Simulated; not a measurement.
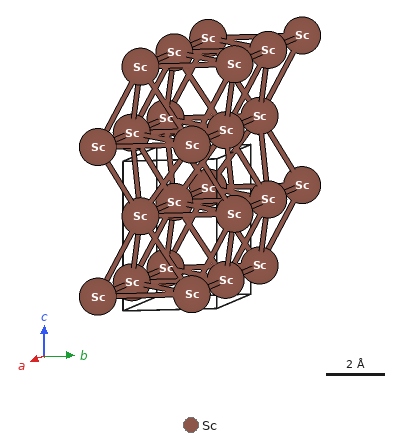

**Figure 1.** The structure (ball-and-stick view of the cell of the calculation, repeated 3 × 2 × 2, seen slightly off an axis). An atom can appear more than once, as a periodic image.

**Sc: single-point calculation**

System: Sc (P6₃/mmc, 2 atoms in the cell).
Method: DFT PBEsol, scalar-relativistic, plane waves, PAW, no spin polarisation.

It belongs to a series of runs on one base structure; here: states of the whole zone by energy, transport at constant relaxation time.

## The input
```yaml
crystal:
  lattice:
    - [3.3100001542, 0.0, 0.0]
    - [-1.6550000771, 2.86654422, 0.0]
    - [0.0, 0.0, 5.2761402458]
  atoms:
    - { symbol: Sc, position: [0.3333333333, 0.6666666667, 0.75] }
    - { symbol: Sc, position: [0.6666666667, 0.3333333333, 0.25] }
basis:
  ecutwfc: 420
  ecutrho_ratio: 4
kpoints:
  mp_grid: { grid: [12, 12, 6] }
hamiltonian:
  xc: pbesol
scf:
  occupations: { method: gaussian, width: 0.05 }
output:
  forces: true
  stress: true
  eigenvalues: true
  states_by_energy: { minimum_broadening: 0.025 }
```

Run as:
```bash
dft run input.yaml --threads 4 --pin off --max-ram 9216MiB --backend cpu --events-out ev --progress --plain --runs-dir out
```

## Output
```
Engine: dft, aarch64-unknown-linux-gnu
Pseudopotentials: kind: paw
Pseudopotential: Sc, paw, valence charge 11, recommended cutoff 420 eV (normal), Sc.paw
Functional definition: PBEsol
  exchange = pbesol_x
  correlation = pbesol_c
Crystal: 2 atoms, lattice volume = 50.061 Å³
Basis set: ecut = 420 eV, 989 PW (Γ), exchange–correlation on 48×48×72 points (8 copies of the dense FFT grid, shifted against one another)
Bands: 15, of which v1, the nominal top of the filled ones, is band 11 counted from 1 (10 counted from 0)
Symmetry: 24 space group operations
Space group: P63/mmc (ITA 194), of the structure as read, at distance tolerance 3.7e-5 Å
k-points: 76 of 864
Non-local potential: Sc, projectors of the file, l = 0: 3, l = 1: 2, l = 2: 3, l = 3: 1
PAW form: soft (Blöchl's): semilocal exchange-correlation on the pseudo side does not see the compensation charge
PAW frozen core: Sc, regenerated for the run's functional, and the local potential with it (the file was generated under x = pbe(κ = 0.804, μ = 0.2195149727645171), c = pbe(β = 0.06672455060314922))
PAW one-centre angular grid: Sc, 590 points (default); XC on 64 Gauss nodes
Initial density: superposition of atomic densities (neutral atoms: chi_scale 0, normalization atom), corrected by the library's trained network
Initial wavefunctions: pseudopotential atomic-orbital guess
Functional: x = pbesol(κ = 0.804, μ = 0.12345679012345678), c = pbesol(β = 0.046)
SCF iter   1: F=—  HF=-4222.712247 eV  |F-HF|=—  |Δ(HF+E_count)|=         —  Δρ=4.05e-3  dr2=7.96e-3  ethr=1.77e-3  ⟨swp⟩=3.4  Hψ=4746  notcnv=0
preconditioner: auto → none  [metal: Δε(μ)=0.024 eV  Ē_g=2.483 eV  σ=0.050 eV  W_gap=0.26  n_scr=8 (ndim 8)  ℏωp=12.9 eV  f_vac=0.000  D(μ)=4.45/eV (n_scr^D=54)  sad-step TF]
SCF iter   2: F=—  HF=-4222.709452 eV  |F-HF|=—  |Δ(HF+E_count)|=   2.80e-3  Δρ=1.95e-3  dr2=2.09e-3  ethr=3.62e-5  ⟨swp⟩=2.4  Hψ=2272  notcnv=0  defer=16
SCF iter   3: F=—  HF=-4222.708839 eV  |F-HF|=—  |Δ(HF+E_count)|=   6.13e-4  Δρ=1.35e-4  dr2=5.30e-6  ethr=9.50e-6  ⟨swp⟩=3.0  Hψ=2196  notcnv=0  defer=16
SCF iter   4: F=—  HF=-4222.708807 eV  |F-HF|=—  |Δ(HF+E_count)|=   3.20e-5  Δρ=2.41e-5  dr2=1.69e-7  ethr=2.41e-8  ⟨swp⟩=2.0  Hψ=1352  notcnv=0  defer=16
iter 5 did not close the SCF: its close was put off for the readings that it lacked (scf_convergence_deferred on its scf_iter line)
SCF iter   5: F=-4222.708807 eV  HF=-4222.708807 eV  |F-HF|=6.38e-10  |Δ(HF+E_count)|=   1.89e-7  Δρ=2.62e-6  dr2=1.64e-9  ethr=7.69e-10  ⟨swp⟩=2.1  Hψ=1759  notcnv=0  defer=16
SCF iter   6: F=-4222.708807 eV  HF=-4222.708807 eV  |F-HF|=5.46e-11  |Δ(HF+E_count)|=  7.91e-10  Δρ=4.23e-7  dr2=7.11e-11  ethr=7.47e-12  ⟨swp⟩=1.8  Hψ=3625  notcnv=0
SCF 1 converged in 6 iterations: F = -4222.708807 eV  dr2 = 7.11e-11
  greatest PAW one-centre occupation: 0.998 electrons in one spin orbital (limit 2), on the Sc atom at site 1 (counted from 0), in its partial waves of l = 0
NSCF: frozen V_eff on 8 k-points
SCF converged after 6 iterations
Free energy (F): -4222.708807 eV
Harris-Foulkes:  -4222.708807 eV  (|F-HF|=5.46e-11)
Internal energy: -4222.703403 eV  (E = F + TS)
E sigma→0 (E₀):  -4222.706105 eV
Entropy (-TS):   -0.005405 eV (-2.702 meV/atom)
Fermi energy:    8.978910 eV
--- Per-component energies (eV) ---
  E_band       = -341.944704
  E_kinetic    = 519.286270
  E_local      = -1699.753501  (includes V_loc(G=0)·N_el)
  E_nonlocal   = 168.451582
  E_hartree    = 578.616788
  E_xc         = -205.517986
  E_vxc        = -255.539459  (∫ρ·V_xc dr)
  E_paw        = -1863.909520  (= ΣΔE_a)
  E_vpaw       = -231.623470  (= ΣTr[D̂ρ^β])
  E_aug_tail   = 0.000022  (compensation charges beyond the density's cutoff)
  E_ewald      = -1720.135109
  E_core_change = 0.258050  (= ΣΔE_core)
  E_smearing   = -0.005405  (= −TS)
  E_closure    = -0.000000  (closes the sum)
  Σ components = -4222.708807   (vs F -4222.708807, Δ=0.00e0)
--- Forces (eV/Å), atoms counted from 1 ---
  atom   1  Sc     0.00000000    -0.00000000     0.00000000
  atom   2  Sc     0.00000000     0.00000000     0.00000000
  max |Σ_I F_I| component: 1.85e-17 eV/Å
--- Stress (GPa, compression-positive) ---
       -2.309117       0.000000       0.000000
        0.000000      -2.309117       0.000000
        0.000000       0.000000      -4.393596
  P = ⅓ Tr σ = -3.0039 GPa (-30.039 kbar)
--- Band table (eV; the first three rows and the last of 76) ---
  k-point 0: bands = ["-40.2654", "-40.2033", "-19.1627", "-18.8343", "-18.8343", "-18.7771", "-18.7771", "-18.7618", "3.8746", "7.3133", "9.4003", "10.5716", "10.5716", "10.6813", "10.9793"]
  k-point 1: bands = ["-40.2612", "-40.2075", "-19.1367", "-18.8305", "-18.8305", "-18.7896", "-18.7809", "-18.7809", "4.0536", "7.0232", "9.3892", "10.5057", "10.5057", "10.5645", "10.8838"]
  k-point 2: bands = ["-40.2499", "-40.2189", "-19.0650", "-18.8646", "-18.8200", "-18.8200", "-18.7914", "-18.7914", "4.5695", "6.2615", "9.5280", "10.2543", "10.4514", "10.4514", "10.6834"]
  k-point 75: bands = ["-40.1963", "-40.1963", "-19.0794", "-19.0794", "-18.9908", "-18.9908", "-18.8323", "-18.8323", "8.5979", "8.5979", "8.8480", "8.8480", "9.2361", "9.2361", "11.3004"]
```

## Key numbers

- outcome: converged
- space group (tolerance 0.01 Å): P6₃/mmc (194)
- electrons treated: 22
- free energy: −4222.7088 eV
- Fermi energy: 8.979 eV
- gap on the k-point mesh: none (metallic)
- pressure: −3.00 GPa
- largest force (length of the vector): under 0.001 eV/Å
- hardware: 4 threads of Arm Neoverse V1, 24 GiB of memory available, shared host
- wall time: 41 s (CPU time 2.4 min)
- peak memory: 0.79 GiB
